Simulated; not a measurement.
# Calculations on CH₄O₂Si

### Relaxation

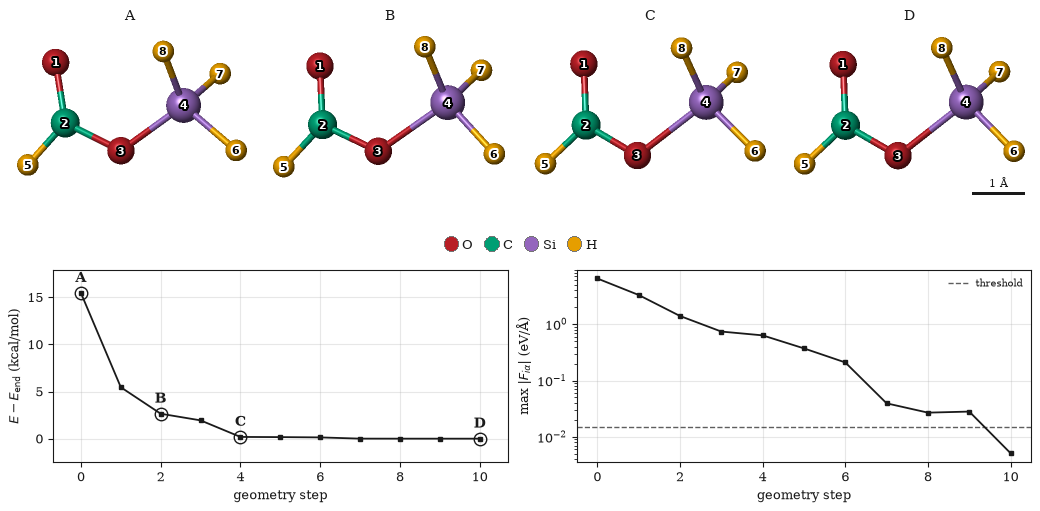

Frames of a relaxation of CH4O2Si, marked on the history of the run. A ball-and-stick model, seen at a tilt.

The run was meant to prepare an end point of a later path (torsion) calculation, from a guessed geometry; whether the relaxed structure still is that end point isn't judged here.

Theory: RKS PBE/def2-SVP.

Input file:
```yaml
crystal:
  periodic: [false, false, false]
  atoms:
    - { symbol: O, position_ang: [1.5031, -0.2613, 1.3767] }
    - { symbol: C, position_ang: [1.4483, 0.3055, 0.2621] }
    - { symbol: O, position_ang: [0.3877, 0.4097, -0.6144] }
    - { symbol: Si, position_ang: [-1.0074, -0.1925, -0.2752] }
    - { symbol: H, position_ang: [2.339, 0.7822, -0.2016] }
    - { symbol: H, position_ang: [-1.9701, 0.0947, -1.4279] }
    - { symbol: H, position_ang: [-0.9871, -1.6725, -0.0915] }
    - { symbol: H, position_ang: [-1.6213, 0.4771, 0.9161] }
basis:
  gaussian: { orbitals: def2-SVP }
hamiltonian:
  xc: pbe
relax:
  f_tol: 0.015
  max_steps: 40
output:
  orbitals: {}
```

Launched with:
```bash
dft run input.yaml --threads 1 --pin off --max-ram 2048MiB --backend cpu --events-out ev --progress --plain --runs-dir out
```

> What happens along the run?

The largest move after the best rigid fit is that of O1, 0.19 Å. By element the largest moves are O 0.19 Å, Si 0.09 Å, H 0.08 Å, C 0.05 Å. Near-neighbour distances that change, for instance: O3–Si4 1.557 → 1.745 Å, O1–C2 1.252 → 1.213 Å, C2–O3 1.380 → 1.345 Å, Si4–H6 1.529 → 1.496 Å. Bond angles that change, for instance: O3–Si4–H6 109.1° → 102.2°, H6–Si4–H8 104.9° → 110.8°, C2–O3–Si4 121.4° → 116.3°. After 10 geometry steps the energy has fallen by 15.4 kcal/mol. Largest force component: 6.5 eV/Å at the start, 0.0051 eV/Å at the end. Cost: 27 s on 1 thread of Arm Neoverse V1, with other jobs on the host, peak memory 0.13 GiB. From step 0 to 2: O and H atoms move most (0.12 Å), energy −12.8 kcal/mol. From step 2 to 4: O1 moves most (0.11 Å), energy −2.46 kcal/mol. From step 4 to 10: H7 moves most (0.05 Å), energy −0.18 kcal/mol.

```json
{"step": "0", "E − E(0), kcal/mol": "0.00", "largest force component, eV/Å": "6.4504"}
{"step": "1", "E − E(0), kcal/mol": "-9.99", "largest force component, eV/Å": "3.2902"}
{"step": "2", "E − E(0), kcal/mol": "-12.80", "largest force component, eV/Å": "1.3951"}
{"step": "3", "E − E(0), kcal/mol": "-13.50", "largest force component, eV/Å": "0.7381"}
{"step": "4", "E − E(0), kcal/mol": "-15.26", "largest force component, eV/Å": "0.6320"}
{"step": "5", "E − E(0), kcal/mol": "-15.28", "largest force component, eV/Å": "0.3713"}
{"step": "6", "E − E(0), kcal/mol": "-15.31", "largest force component, eV/Å": "0.2091"}
{"step": "7", "E − E(0), kcal/mol": "-15.44", "largest force component, eV/Å": "0.0394"}
{"step": "8", "E − E(0), kcal/mol": "-15.44", "largest force component, eV/Å": "0.0269"}
{"step": "9", "E − E(0), kcal/mol": "-15.44", "largest force component, eV/Å": "0.0281"}
{"step": "10", "E − E(0), kcal/mol": "-15.44", "largest force component, eV/Å": "0.0051"}
```

### Relaxation

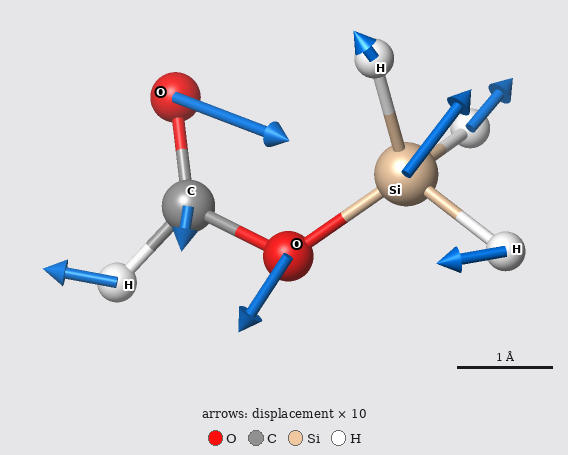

This is a relaxation of CH4O2Si. The starting structure is drawn; blue arrows show the displacements, magnified 10 times. The two geometries are superimposed by the best rigid fit.

A ball-and-stick model, seen at a tilt.

The run was meant to prepare an end point of a later path (torsion) calculation, from a guessed geometry; whether the relaxed structure still is that end point isn't judged here.

All numbers below come from an electronic-structure code, RKS PBE/def2-SVP. Set-up: no spin polarisation; force threshold 0.015 eV/Å; at most 40 steps.

**What did the optimiser do to the structure, and how much energy did it gain?**

Over 7 geometry steps the energy falls by 66.8 kJ/mol. The largest force component goes from 5.7 to 0.015 eV/Å. An O atom moves most after the best rigid fit: 0.16 Å. By element the largest moves are O 0.16 Å, Si 0.12 Å, H 0.08 Å, C 0.05 Å. Some distances before and after: O–Si 1.557 → 1.745 Å, C–O 1.252 → 1.214 Å, C–O 1.380 → 1.345 Å, H–Si 1.529 → 1.497 Å. Bond angles that change, for instance: O–Si–H 111.6° → 102.2°, H–Si–H 104.9° → 110.8°, H–Si–H 106.7° → 112.0°.

### Path

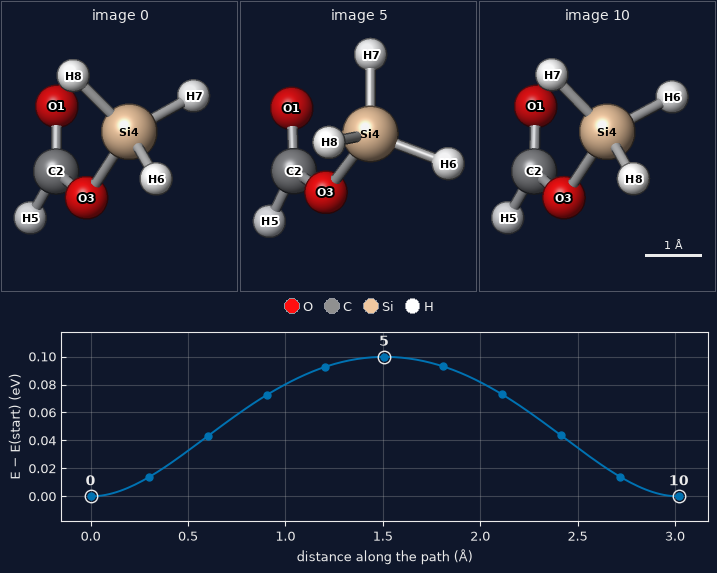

A search for the minimum-energy path of CH4O2Si by the nudged elastic band. Images are numbered from 0 (start) to 10 (end). Style: ball-and-stick. Shown from a free direction.

Level of theory: RKS PBE/def2-SVP. Settings: 9 movable images; climbing image; force threshold 0.05 eV/Å; iteration limit 60; starting path through a guess of the saddle point.

**Describe the mechanism and the energy profile.**

The motion is a rotation about the O3–Si4 bond by about 120°. No bond forms or breaks between the ends. Among the angles between lasting bonds that change up to the highest image: C2–O3–Si4 116.3° → 125.9°, O3–Si4–H8 110.3° → 105.9°. The barrier is about 0.100 eV in both directions, with image 5 at the top; the ends have the same energy. The band is converged. At the top, the vibrational analysis gives one imaginary mode (124i cm⁻¹), as a transition state must have.

The run took 2.7 min on 1 thread of Arm Neoverse V1 (shared host), peak memory 0.14 GiB.
